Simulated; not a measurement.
# The band structure of Ni(100) by spin

Ni(100) as a slab 18 Å thick; a = 2.489 Å in the plane. Calculated with the PBE functional (a plane-wave cutoff of 420 eV and 16 × 16 × 1 k-points). The cell of 11 atoms carries a moment of 7.12 μB. Zero is the Fermi level, the same for both spins.

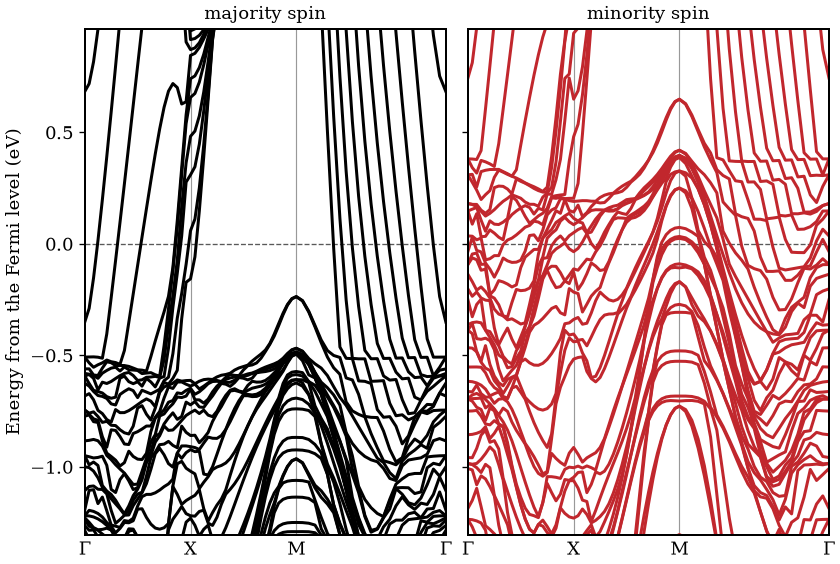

Nine majority bands cross the Fermi level. 18 minority bands cross the Fermi level. The bands are those of this one magnetic state; whether another order of the moments lies lower isn't tested here.

Run time: 3.4 min on 4 threads of Intel Xeon 6975P-C (Granite Rapids), shared host (SCF, bands and DOS, PBE, spin-polarised, Ni, 11 atoms, k-mesh 16×16×1, cutoff 420 eV).
